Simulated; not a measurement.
# Amorphous silicon: ring sizes

Amorphous silicon at 2.24 g/cm³. 76 atoms were melted at 3000 K with the modified Tersoff potential of Kumagai and co-workers (2007) and cooled to 300 K at 800 K/ps. After that cell and atoms were relaxed with PBE.

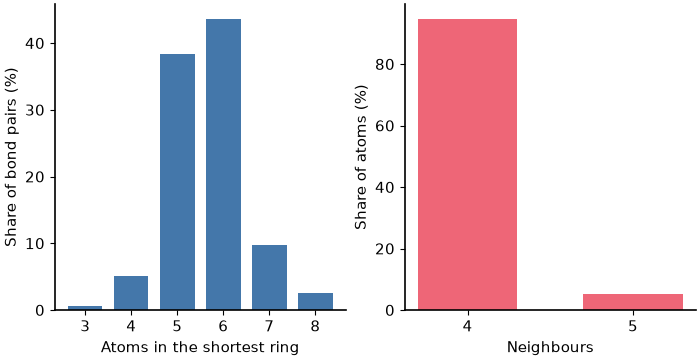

For every two bonds that meet at an atom, the left panel takes the smallest closed loop of bonds that runs through both. In crystalline silicon, germanium and diamond this is always a ring of six. Here 44 % of the pairs close in six atoms, 38 % in five and 10 % in seven. 95 % of the atoms have four neighbours and 5 % five. Odd rings can't occur in a diamond lattice, so they measure how far the network is from a crystal.

Values given without a source come from calculations.

Measured cost: 3.4 min on 8 threads of Intel Xeon at 2.70GHz, shared host (cell relaxation, PBE, Si, 76 atoms, k-mesh 1×1×1, cutoff 420 eV).
